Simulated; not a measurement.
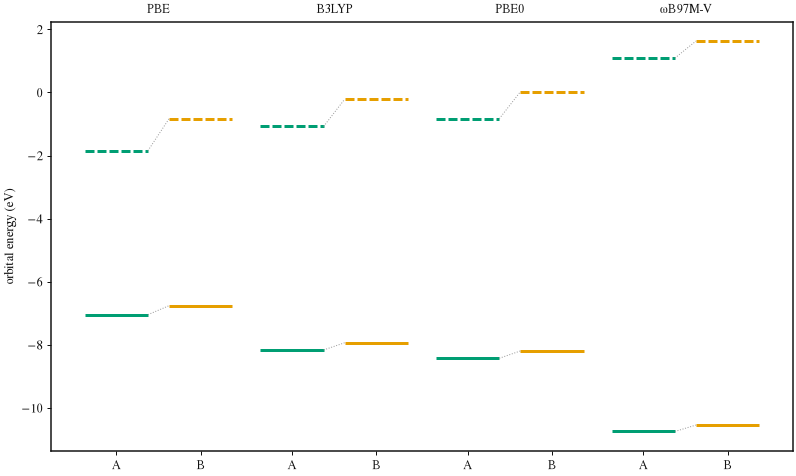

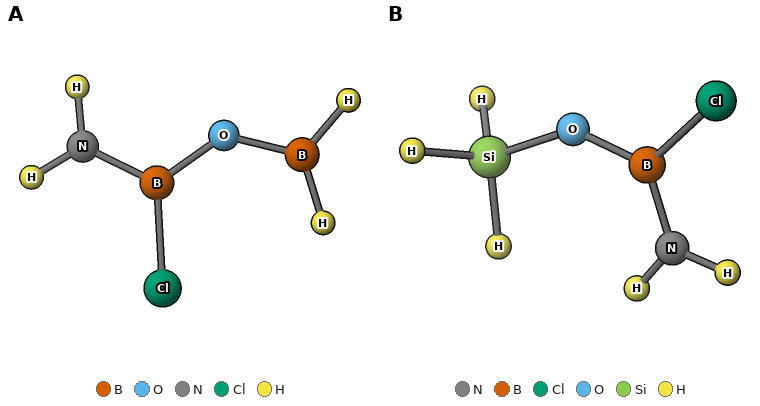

One change: A, B₂NH₄OCl (SMILES BOB(N)Cl), becomes B, BSiNH₅OCl (SMILES NB(Cl)O[SiH3]). BH₂ on O is replaced by SiH₃. HOMO (solid) and LUMO (dashed) computed in def2-TZVPP at PBE0-D4/def2-TZVP geometries, both minima by their frequencies, gas phase. Empty levels above zero depend strongly on the basis.

What does the change do to HOMO and LUMO?

PBE: the HOMO rises by 0.28 eV, the LUMO rises by 1.01 eV, and the separation goes from 5.20 to 5.93 eV. B3LYP: the HOMO rises by 0.23 eV, the LUMO rises by 0.86 eV, and the separation goes from 7.09 to 7.72 eV. PBE0: the HOMO rises by 0.23 eV, the LUMO rises by 0.85 eV, and the separation goes from 7.60 to 8.22 eV. ωB97M-V: the HOMO rises by 0.20 eV, the LUMO rises by 0.54 eV, and the separation goes from 11.84 to 12.18 eV.

Do the functionals agree on the effect?

They agree on the direction for both levels; the HOMO shift lies between 0.20 and 0.28 eV and the LUMO shift between 0.54 and 1.01 eV, while the separations themselves differ by up to 6.6 eV between functionals.

Known limits of this run: one conformer of each flexible molecule.
